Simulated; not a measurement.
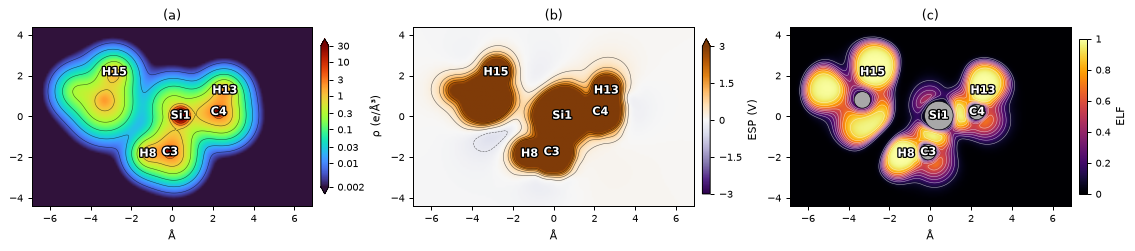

C$_{2}$H$_{8}$Si···AsH$_{3}$. (a) total electron density; (b) molecular electrostatic potential; (c) electron localisation function on the plane of atoms Si1, C3 and H8. Grey discs cover the atomic cores in the ELF map.

The reactant side of a reaction path; geometry: PBE0-D4/def2-TZVP.

The calculation used RKS PBE0-D4/def2-TZVPP.

Input

```
crystal:
  periodic: [false, false, false]
  atoms:
    - {symbol: Si, position_ang: [-0.391744, -0.606432, -0.217203]}
    - {symbol: H, position_ang: [0.728095, -0.621088, 0.770307]}
    - {symbol: C, position_ang: [-1.564522, 0.793751, 0.183959]}
    - {symbol: C, position_ang: [-1.260671, -2.264408, -0.185698]}
    - {symbol: H, position_ang: [0.213982, -0.387940, -1.562285]}
    - {symbol: H, position_ang: [2.926152, 1.568862, 1.419903]}
    - {symbol: As, position_ang: [2.404492, 2.073514, 0.083920]}
    - {symbol: H, position_ang: [-1.041947, 1.752489, 0.161208]}
    - {symbol: H, position_ang: [-2.383144, 0.834678, -0.539017]}
    - {symbol: H, position_ang: [-1.998395, 0.665773, 1.178878]}
    - {symbol: H, position_ang: [-1.690253, -2.460449, 0.799951]}
    - {symbol: H, position_ang: [-2.071186, -2.292600, -0.918394]}
    - {symbol: H, position_ang: [-0.567456, -3.075796, -0.418793]}
    - {symbol: H, position_ang: [3.569134, 3.041583, -0.074214]}
    - {symbol: H, position_ang: [3.127662, 0.978263, -0.682423]}
basis:
  gaussian: {orbitals: def2-TZVPP}
hamiltonian: {xc: pbe0, dispersion: d4}
output: {orbitals: {seedname: orbitals}}
```

Run with:

```sh
dft run in.yaml --threads 8 --pin off --events-out ev --progress --plain --max-ram 19148MiB
```

What do the fields say about this system?

The section cuts through Si, C and H sites. C–Si (1.87 Å): ρ at the midpoint is about 0.96 e/Å³; the ELF peaks at about 0.95 between the atoms (a covalent bond). C–H (1.09 Å): ρ at the midpoint is about 1.9 e/Å³; the ELF climbs to about 1 towards the hydrogen, as it does in any bond to H; a covalent bond by its length. The ELF also peaks beside As7, away from the bonds: lone-pair regions. Outside the dense part of the complex the potential is most negative (−0.4 V) near As7, which lies off the plane.

Cost: the PBE0-D4/def2-TZVPP run behind this (15 atoms in its input) took 5.5 s on 8 threads of Intel Xeon at 2.5 GHz. The host was shared, so the time is rough. The program was a development build.
